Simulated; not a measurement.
## BH$_{2}$Cl$_{3}$: geometry relaxation

BH$_{2}$Cl$_{3}$, computed with RKS r2SCAN/def2-SVP.

The input holds or restrains some coordinates. It belongs to a series of runs on one base structure; here: pulled along the bonds that form and break, towards end B. Figures and captions count atoms from 1; the log counts them from 0 in places.

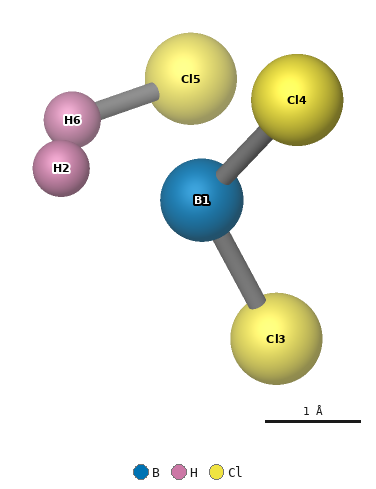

**Figure 1.** The input geometry (ball-and-stick view, seen at a tilt; atoms are numbered from 1 in the order of the input). Bond lengths as drawn: B–Cl 1.86 Å and Cl–H 1.53 Å.

Input file:
```yaml
crystal:
  periodic: [false, false, false]
  atoms:
    - { symbol: B, position_ang: [0.0, 0.0, 0.0] }
    - { symbol: H, position_ang: [0.0, 0.0, 1.54] }
    - { symbol: Cl, position_ang: [1.6108, 0.0, -0.93] }
    - { symbol: Cl, position_ang: [-1.6108, 0.0, -0.93] }
    - { symbol: Cl, position_ang: [0.0903, -2.0478, 0.6811] }
    - { symbol: H, position_ang: [0.0386, -0.8759, 1.6586] }
basis:
  gaussian: { orbitals: def2-SVP }
hamiltonian:
  xc: r2scan
relax:
  f_tol: 0.15
  max_steps: 25
  restrain:
    - { distance: [0, 4], at: 1.86, k: 30.0 }
    - { distance: [5, 1], at: 0.66, k: 30.0 }
    - { distance: [0, 1], at: 2.39, k: 30.0 }
    - { distance: [5, 4], at: 2.57, k: 30.0 }
```

Command:
```bash
dft run input.yaml --threads 2 --pin off --max-ram 3072MiB --backend cpu --events-out ev --progress --plain --runs-dir out
```

What the program printed:
```
The last accepted step is kept in [file] (removed where the run ends without a failure and the disk answers)
Engine: dft, aarch64-unknown-linux-gnu
Functional definition: r2SCAN
  parameter k0 = 0.174
  parameter k1 = 0.065
  parameter a1 = 4.9479
  exchange = r2scan_x(k0 = k0, k1 = k1, a1 = a1)
  correlation = r2scan_c
855 factors; their error is unknown
mean field evaluation 1: about -38261.2122 eV, gradient 9.3e0 eV
mean field evaluation 2: about -38261.3272 eV, gradient 6.8e0 eV
mean field evaluation 4: about -38261.4497 eV, gradient 8.8e-1 eV
mean field evaluation 8: about -38261.4039 eV, gradient 9.6e-2 eV
mean field evaluation 16: about -38261.4039 eV, gradient 3.0e-5 eV
mean field -38261.40389838 eV, -1406.0806587544 hartree, gradient 3.0e-5 eV, S^2 0.000000; 0 other end points of the search recorded, 0 dependent functions left out
the calculation of the forces begins
reference -38261.40390458 eV, -1406.0806589824 hartree; 29, 29 occupied and 49, 49 virtual orbitals, 855 factors
relax step   1: F+E_penalty+E_count = -38261.40389838 eV  Δ(F+E_penalty+E_count) = +0.000e0 eV  max|allowed force component| = 3.577e0 eV/Å  E_restraint = 29.26474375 eV  max|allowed force component, restraints' pulls added| = 2.922e1 eV/Å  Δτ_max = 0.0000 Å  (27 SCF iters, accepted)
  distance B 0 - Cl 4 = 2.1600 Å
  distance H 5 - H 1 = 0.8847 Å
  distance B 0 - H 1 = 1.5400 Å
  distance H 5 - Cl 4 = 1.5269 Å
these checks for a lower state are left out or cut short: starts, cluster_reference, orbital_swaps, neighbouring_geometries, increment
855 factors; their error is unknown
mean field -38261.83903932 eV, -1406.0966498891 hartree, gradient 1.4e-5 eV, S^2 0.000000; 0 other end points of the search recorded, 0 dependent functions left out
the calculation of the forces begins
reference -38261.83904560 eV, -1406.0966501199 hartree; 29, 29 occupied and 49, 49 virtual orbitals, 855 factors
relax step   2: F+E_penalty+E_count = -38261.83903932 eV  Δ(F+E_penalty+E_count) = -4.351e-1 eV  max|allowed force component| = 4.293e0 eV/Å  E_restraint = 12.10989953 eV  max|allowed force component, restraints' pulls added| = 1.754e1 eV/Å  Δτ_max = 0.1942 Å  (36 SCF iters, accepted)
  distance B 0 - Cl 4 = 2.1037 Å
  distance H 5 - H 1 = 0.7627 Å
  distance B 0 - H 1 = 1.8662 Å
  distance H 5 - Cl 4 = 1.8896 Å
these checks for a lower state are left out or cut short: starts, cluster_reference, orbital_swaps, neighbouring_geometries, increment
855 factors; their error is unknown
mean field evaluation 32: about -38262.8378 eV, gradient 2.3e-5 eV
mean field -38262.83781436 eV, -1406.1333541948 hartree, gradient 2.3e-5 eV, S^2 0.000000; 0 other end points of the search recorded, 0 dependent functions left out
the calculation of the forces begins
reference -38262.83782071 eV, -1406.1333544279 hartree; 29, 29 occupied and 49, 49 virtual orbitals, 855 factors
relax step   3: F+E_penalty+E_count = -38262.83781436 eV  Δ(F+E_penalty+E_count) = -9.988e-1 eV  max|allowed force component| = 4.363e0 eV/Å  E_restraint = 3.33214394 eV  max|allowed force component, restraints' pulls added| = 9.752e0 eV/Å  Δτ_max = 0.1950 Å  (33 SCF iters, accepted)
  distance B 0 - Cl 4 = 1.9889 Å
  distance H 5 - H 1 = 0.6861 Å
  distance B 0 - H 1 = 2.1374 Å
  distance H 5 - Cl 4 = 2.1944 Å
these checks for a lower state are left out or cut short: starts, cluster_reference, orbital_swaps, neighbouring_geometries, increment
855 factors; their error is unknown
mean field -38263.79219901 eV, -1406.1684271837 hartree, gradient 6.5e-6 eV, S^2 0.000000; 0 other end points of the search recorded, 0 dependent functions left out
the calculation of the forces begins
reference -38263.79220556 eV, -1406.1684274244 hartree; 29, 29 occupied and 49, 49 virtual orbitals, 855 factors
relax step   4: F+E_penalty+E_count = -38263.79219901 eV  Δ(F+E_penalty+E_count) = -9.544e-1 eV  max|allowed force component| = 2.762e0 eV/Å  E_restraint = 0.25737401 eV  max|allowed force component, restraints' pulls added| = 2.976e0 eV/Å  Δτ_max = 0.1947 Å  (33 SCF iters, accepted)
  distance B 0 - Cl 4 = 1.8514 Å
  distance H 5 - H 1 = 0.6994 Å
  distance B 0 - H 1 = 2.3572 Å
  distance H 5 - Cl 4 = 2.4498 Å
these checks for a lower state are left out or cut short: starts, cluster_reference, orbital_swaps, neighbouring_geometries, increment
855 factors; their error is unknown
mean field -38264.24845468 eV, -1406.1851942704 hartree, gradient 3.5e-6 eV, S^2 0.000000; 0 other end points of the search recorded, 0 dependent functions left out
the calculation of the forces begins
reference -38264.24846133 eV, -1406.1851945146 hartree; 29, 29 occupied and 49, 49 virtual orbitals, 855 factors
relax step   5: F+E_penalty+E_count = -38264.24845468 eV  Δ(F+E_penalty+E_count) = -4.563e-1 eV  max|allowed force component| = 1.580e0 eV/Å  E_restraint = 0.14800132 eV  max|allowed force component, restraints' pulls added| = 2.496e0 eV/Å  Δτ_max = 0.1987 Å  (33 SCF iters, accepted)
  distance B 0 - Cl 4 = 1.8290 Å
  distance H 5 - H 1 = 0.7508 Å
  distance B 0 - H 1 = 2.4157 Å
  distance H 5 - Cl 4 = 2.5697 Å
these checks for a lower state are left out or cut short: starts, cluster_reference, orbital_swaps, neighbouring_geometries, increment
855 factors; their error is unknown
mean field -38264.25270447 eV, -1406.1853504473 hartree, gradient 2.4e-5 eV, S^2 0.000000; 0 other end points of the search recorded, 0 dependent functions left out
the calculation of the forces begins
reference -38264.25271103 eV, -1406.1853506883 hartree; 29, 29 occupied and 49, 49 virtual orbitals, 855 factors
relax step   6: F+E_penalty+E_count = -38264.25270447 eV  Δ(F+E_penalty+E_count) = -4.250e-3 eV  max|allowed force component| = 1.732e0 eV/Å  E_restraint = 0.07902238 eV  max|allowed force component, restraints' pulls added| = 8.523e-2 eV/Å  Δτ_max = 0.1235 Å  (28 SCF iters, accepted)
  distance B 0 - Cl 4 = 1.8164 Å
  distance H 5 - H 1 = 0.7169 Å
  distance B 0 - H 1 = 2.3971 Å
  distance H 5 - Cl 4 = 2.5791 Å
855 factors; their error is unknown
mean field evaluation 64: about -38264.2970 eV, gradient 2.6e-2 eV
```

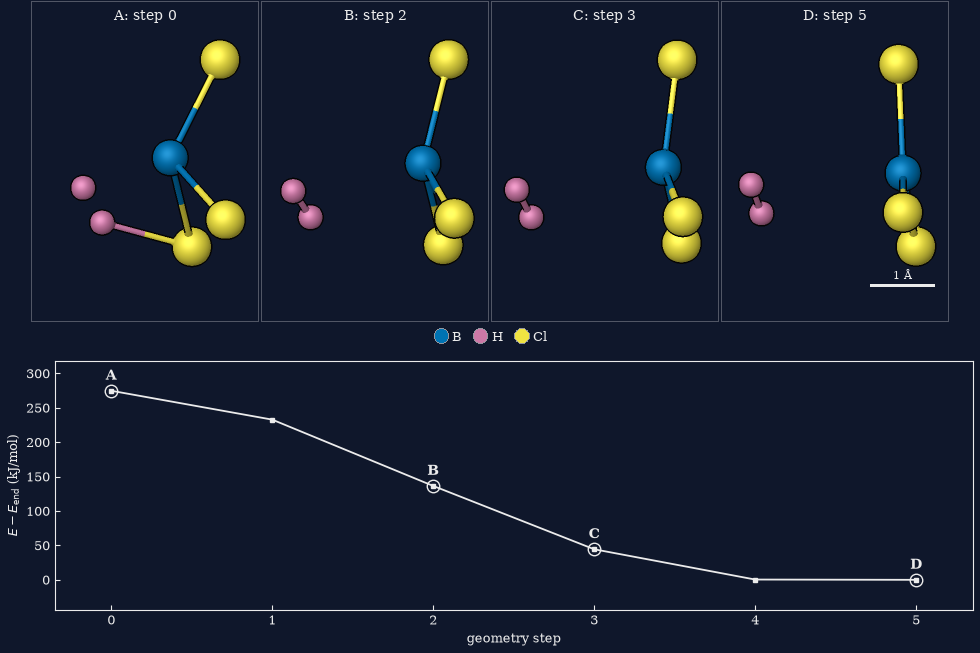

**Figure 2.** Frames of the restrained relaxation (ball-and-stick view, seen at a tilt) above the curves, on which the letters mark them (the first geometry is step 0 here and step 1 in the log).

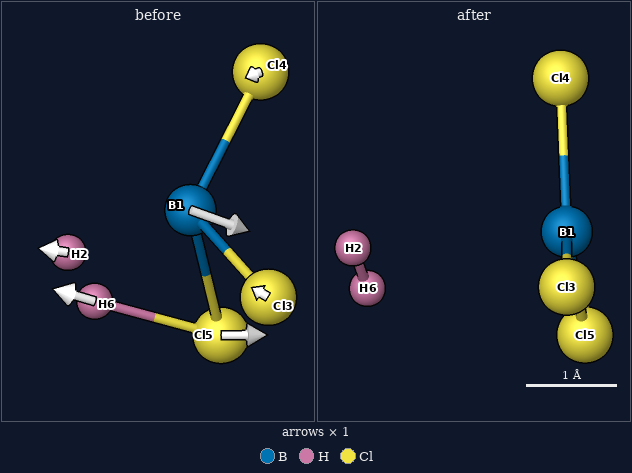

**Figure 3.** Before (left) and after (right) the restrained relaxation, at one scale (ball-and-stick view, seen at a tilt). The white arrows give the displacements, at true length. The largest move after the best rigid fit is that of B1, 0.77 Å. Largest moves by element: B 0.77 Å, Cl 0.54 Å, H 0.54 Å. Among the contacts that change: Cl5–H6 1.527 → 2.579 Å, B1–Cl5 2.160 → 1.816 Å, H2–H6 0.885 → 0.717 Å, B1–Cl3 1.860 → 1.739 Å. Bonds break: Cl5–H6 (1.53 → 2.58 Å). Among the angles that change: Cl3–B1–Cl5 97.0° → 119.5°, Cl4–B1–Cl5 101.2° → 119.4°. After 5 geometry steps the energy has fallen by 274.9 kJ/mol. Largest force component: 3.6 eV/Å at the start, 1.7 eV/Å at the end. (Atoms are counted from 1 in the order of the input.)

```
mean field -38264.25270447 eV, -1406.1853504473 hartree, gradient 2.4e-5 eV, S^2 0.000000; 1 other end points of the search recorded, 0 dependent functions left out
the calculation of the forces begins
reference -38264.25271103 eV, -1406.1853506883 hartree; 29, 29 occupied and 49, 49 virtual orbitals, 855 factors
Total energy: -38264.25271103 eV, -1406.1853506883 hartree
Atom 0 at     0.024751    -0.634618    -0.424665 Å, force     0.003338    -1.259400     0.202447 eV/Å
Atom 1 at     0.003025     0.225878     1.812608 Å, force    -0.054356     1.732418    -0.150762 eV/Å
Atom 2 at     1.521843     0.174810    -0.781615 Å, force     0.075063     0.018436    -0.006552 eV/Å
Atom 3 at    -1.504604     0.119173    -0.771865 Å, force    -0.057088     0.006737    -0.005087 eV/Å
Atom 4 at     0.057802    -2.338546     0.203678 Å, force    -0.017429     0.943934    -0.607795 eV/Å
Atom 5 at     0.026082    -0.470399     1.981559 Å, force     0.050472    -1.442125     0.567748 eV/Å
Dipole moment:    -0.000593     0.093057     0.026858 e Å
```

Trajectory as extended XYZ (Å, eV, eV/Å), 6 frames, from step=1 to step=6:
```
6
Properties=species:S:1:pos:R:3:forces:R:3 step=1 energy=-38261.40390
B     0.0000    0.0000    0.0000    0.0902  -2.3634  -0.4092
H     0.0000    0.0000    1.5400   -0.1340   3.5768  -1.5304
Cl    1.6108    0.0000   -0.9300   -1.5791   1.0250   1.1171
Cl   -1.6108    0.0000   -0.9300    1.6731   0.7872   1.2688
Cl    0.0903   -2.0478    0.6811   -0.1213  -1.5509   0.0599
H     0.0386   -0.8759    1.6586    0.0711  -1.4747  -0.5061
6
Properties=species:S:1:pos:R:3:forces:R:3 step=2 energy=-38261.83904
B     0.0042   -0.1318   -0.1353    0.1632  -4.2934  -1.1210
H    -0.0012    0.0363    1.7233   -0.1008   2.5052   0.0171
Cl    1.6151    0.0144   -0.9342   -1.3396   1.1790   0.8847
Cl   -1.6121    0.0106   -0.9310    1.4596   0.9251   1.0597
Cl    0.0910   -2.1296    0.5180   -0.2153   0.4045  -0.7700
H     0.0319   -0.7236    1.7790    0.0328  -0.7203  -0.0705
6
Properties=species:S:1:pos:R:3:forces:R:3 step=3 energy=-38262.83781
B     0.0092   -0.2864   -0.2541    0.0982  -4.3628  -1.0681
H    -0.0029    0.0806    1.8516   -0.1729   3.9938   0.1870
Cl    1.6045    0.0331   -0.9264   -0.7358   1.1501   0.4547
Cl   -1.5989    0.0256   -0.9204    0.9515   0.8501   0.6631
Cl    0.0896   -2.1735    0.3688   -0.2727   1.3033  -0.6776
H     0.0273   -0.6031    1.9003    0.1316  -2.9344   0.4410
6
Properties=species:S:1:pos:R:3:forces:R:3 step=4 energy=-38263.79220
B     0.0127   -0.4548   -0.3517    0.1609  -2.7332  -0.8900
H    -0.0059    0.1556    1.9250   -0.1226   2.7620  -0.1112
Cl    1.5946    0.0683   -0.9176   -0.6358   0.7617   0.3154
Cl   -1.5810    0.0502   -0.9047    0.7171   0.5331   0.4313
Cl    0.0829   -2.2078    0.2398   -0.2251   0.9377  -0.2627
H     0.0255   -0.5353    2.0289    0.1054  -2.2613   0.5172
6
Properties=species:S:1:pos:R:3:forces:R:3 step=5 energy=-38264.24846
B     0.0208   -0.6068   -0.4793    0.2196  -1.5797   0.5626
H    -0.0071    0.1839    1.8031   -0.0136   0.4021   0.2106
Cl    1.5357    0.1667   -0.8374   -0.0308   0.1019  -0.0607
Cl   -1.5124    0.1222   -0.8141   -0.1214   0.1344  -0.0824
Cl    0.0642   -2.2848    0.2472   -0.0601   0.9520  -0.8456
H     0.0277   -0.5048    2.1001    0.0062  -0.0106   0.2155
6
Properties=species:S:1:pos:R:3:forces:R:3 step=6 energy=-38264.25270
B     0.0248   -0.6346   -0.4247    0.0033  -1.2594   0.2024
H     0.0030    0.2259    1.8126   -0.0544   1.7324  -0.1508
Cl    1.5218    0.1748   -0.7816    0.0751   0.0184  -0.0066
Cl   -1.5046    0.1192   -0.7719   -0.0571   0.0067  -0.0051
Cl    0.0578   -2.3385    0.2037   -0.0174   0.9439  -0.6078
H     0.0261   -0.4704    1.9816    0.0505  -1.4421   0.5677
```

Key numbers:

| quantity | value |
| --- | --- |
| outcome | converged under the restraints of the input |
| total energy | −38264.2527 eV |
| mean-field energy | −38264.2527 eV |
| largest force (length of the vector) at the end, held atoms and coordinates included | 1.740 eV/Å |
| hardware | 2 threads of Arm Neoverse V1, 24 GiB of memory available, shared host |
| wall time | 17 s (CPU time 34 s) |
| peak memory | 0.16 GiB |
